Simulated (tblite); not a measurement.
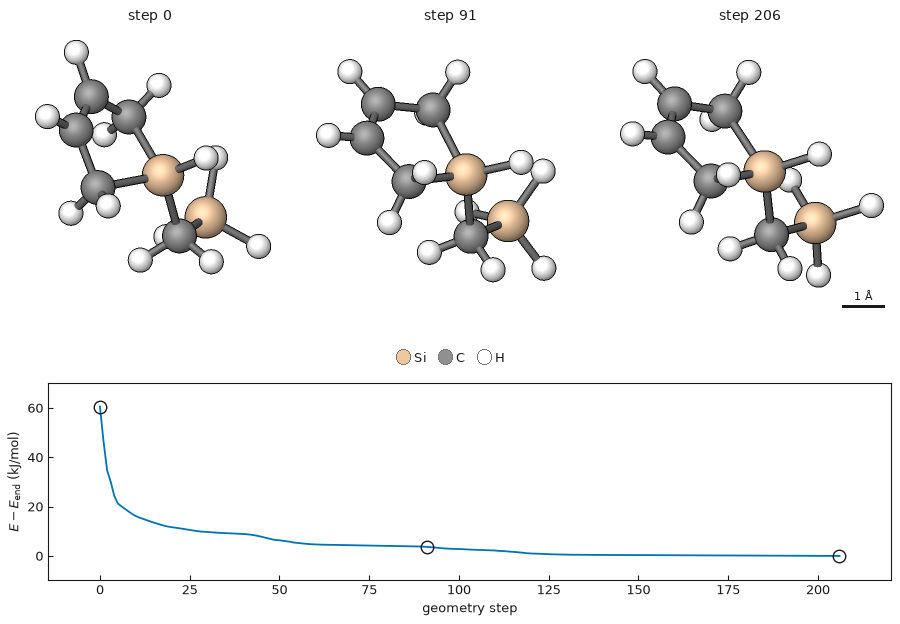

Frames of a relaxation of C5H12Si2, marked on the history of the run. A ball-and-stick model, seen from a free direction.

The calculation used GFN2-xTB geometry optimisation, gas phase (tblite 0.8.0). 

### Describe the path.

After 206 geometry steps the energy has fallen by 60.5 kJ/mol. The largest move after the best rigid fit is that of an H atom, 1.85 Å. By element the largest moves are H 1.85 Å, C 0.46 Å, Si 0.26 Å. Some distances before and after: C–Si 1.833 → 1.900 Å, C–Si 1.860 → 1.908 Å, C–H 1.126 → 1.081 Å, C–C 1.280 → 1.321 Å. Among the angles between lasting bonds that change: Si–C–H 103.8° → 113.9°, H–C–H 115.6° → 106.1°, C–C–H 116.4° → 109.7°. Among other motions, torsion angles change about C–Si by about 55°, C–Si by about 35°, C–Si by about 35°. Cost: 1.6 s on 1 thread of Arm Neoverse V1, on a shared host. From step 0 to 91: an H atom moves most (1.09 Å), energy −56.8 kJ/mol. From step 91 to 206: an H atom moves most (1.10 Å), energy −3.68 kJ/mol.
